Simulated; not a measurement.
# Ca on Ir(111): the work function

The potential energy of an electron, averaged over planes parallel to the surface, for a clean slab of Ir(111) and one with Ca on its upper face (PBE). Zero is each slab's Fermi level.

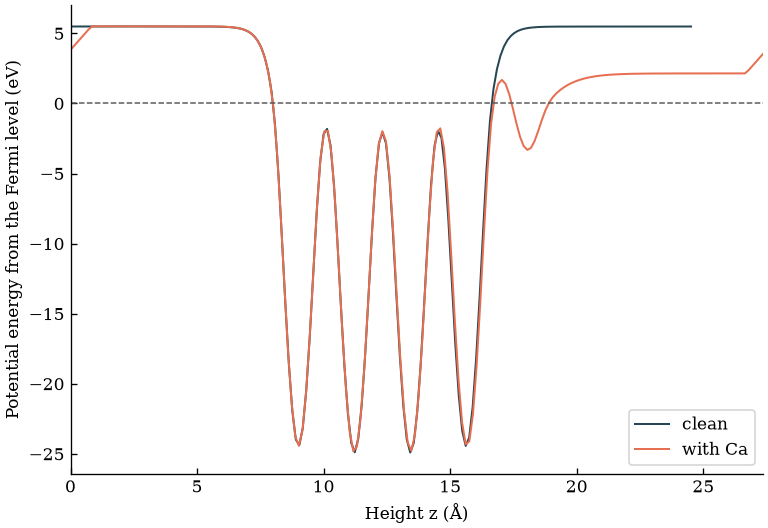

There is one Ca atom to 25.5 Å² of surface. Ca lowers the work function of the covered face from 5.49 to 2.14 eV; the bare lower face of the same slab stays at 5.50 eV. A drop means that the layer carries a dipole with its positive end outwards, of 0.47 e Å for each adsorbate. The slopes at the cell's edges are the counter-step of the dipole correction.

Unless a measurement is named, the values are calculated.

Run times and hardware (PBE, cutoff 420 eV), all on 4 threads of Intel Xeon 6975P-C (Granite Rapids), shared host:

| run | formula | atoms | k-mesh | wall time |
| --- | --- | --- | --- | --- |
| relaxation of atoms | Ir | 4 | 12×12×1 | 4.6 s |
| relaxation of atoms and DOS | CaIr16 | 17 | 6×6×1 | 87 s |
